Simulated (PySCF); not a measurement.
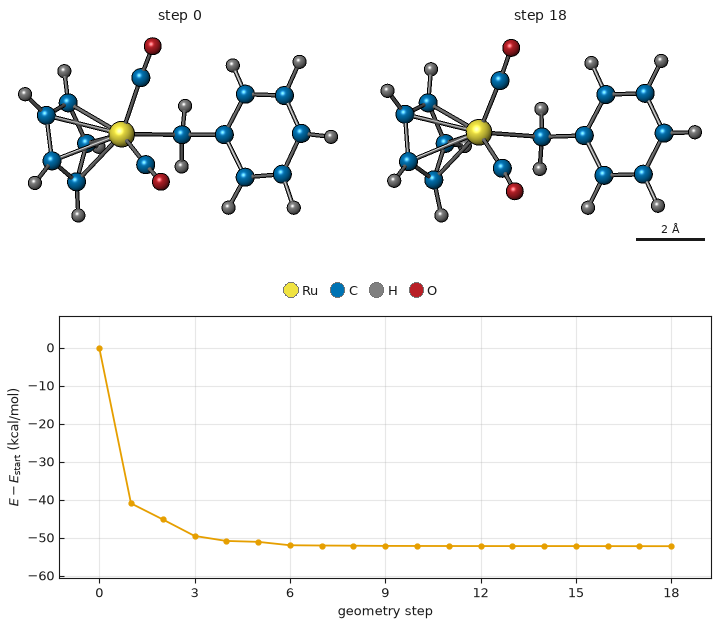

First and last geometry of a relaxation of C$_{14}$H$_{12}$O$_{2}$Ru, with the history of the run. Style: ball-and-stick. Shown at a tilt.

The start comes from GFN2-xTB. Its atoms were then displaced at random by about 0.03 Å.

Computed with PySCF 2.14.0, density-fitted response routines, PBE0-D3(BJ)/def2-SVP geometry optimisation, gas phase. 

Q: What do the curves and the structures tell?

A: It converged. An O atom moves most after the best rigid fit: 0.33 Å. Largest moves by element: O 0.33 Å, H 0.21 Å, C 0.16 Å, Ru 0.10 Å. Some distances before and after: C–H 0.989 → 1.094 Å, C–C 1.526 → 1.422 Å, C–H 1.190 → 1.089 Å, C–C 1.304 → 1.394 Å. Among the angles between lasting bonds that change: Ru–C–H 136.5° → 124.0°, Ru–C–H 136.0° → 123.8°, Ru–C–H 133.2° → 121.5°. The energy falls by 52.3 kcal/mol in 18 geometry steps. Cost: 11 min on 2 threads of Intel(R) Xeon(R) 6975P-C, on a shared host.
